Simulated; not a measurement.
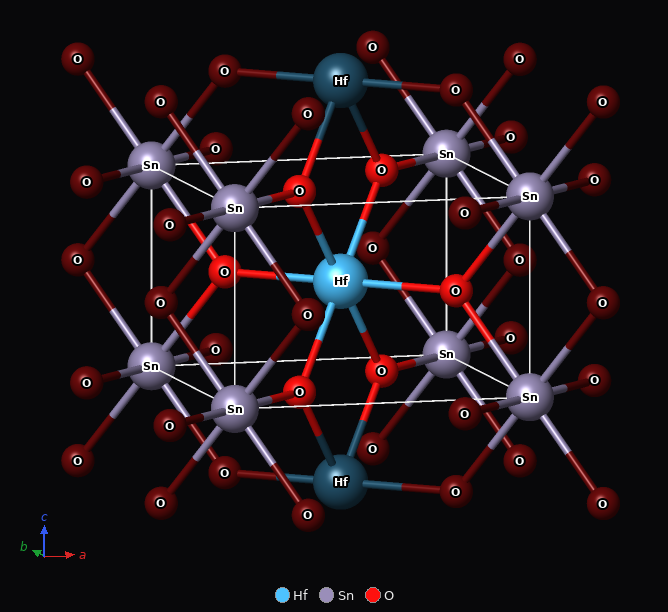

This ball-and-stick model is shown slightly off an axis. The simulation cell is outlined; an atom on or near a face, edge or corner is repeated at each equivalent position. Outside the box, the atoms bonded to those within are drawn, in fainter colours.

```yaml
crystal:
  lattice:
    - [3.42909, -3.45484, 0.00000]
    - [3.42909, 3.45484, 0.00000]
    - [0.00000, 0.00000, 3.22763]
  atoms:
    - { symbol: Hf, position: [0.50000, 0.50000, 0.50000] }
    - { symbol: Sn, position: [0.00000, 0.00000, 0.00000] }
    - { symbol: O, position: [0.69435, 0.69435, 0.00000] }
    - { symbol: O, position: [0.80564, 0.19436, 0.50000] }
    - { symbol: O, position: [0.19436, 0.80564, 0.50000] }
    - { symbol: O, position: [0.30565, 0.30565, 0.00000] }
```

Computed with DFT r2SCAN, scalar-relativistic, plane waves, PAW. Settings: 500 eV cutoff, Brillouin-zone sampling on a 6×6×8 mesh, Gaussian smearing of 0.02 eV, no spin polarisation.

Question: How charged are the atoms, by the Bader scheme?

Answer: Hf +2.76 e; Sn +2.59 e; O -1.34 e.

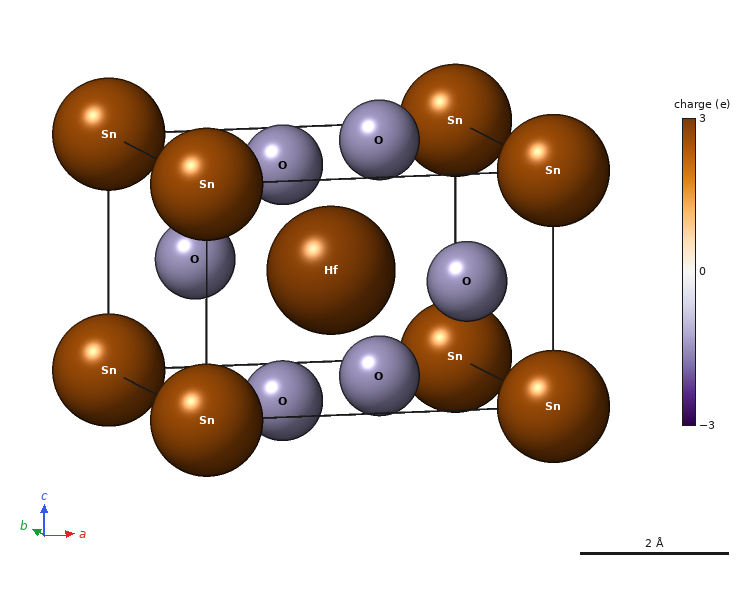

The atoms coloured by those charges.

It derives from a structure type filled with these elements by a generator (whether the compound takes this form wasn't checked). Earlier steps of the study may have refined or changed the cell and positions. A calculation with the program used it as input.

At this level of theory the cell isn't at rest (stretched, at -6 GPa), so its distances can differ from those at equilibrium, the more so the softer the solid.

Run time: the r2SCAN single point behind this (6 atoms in its input) took 74 s of wall time on one thread of Intel Xeon 6975P-C (Granite Rapids), with a peak memory of 0.84 GiB. Command: `dft run input.yaml --threads 1 --pin off --max-ram 2560MiB --backend cpu --events-out ev --progress --plain --runs-dir out`. The host was shared, and the program was a development build.
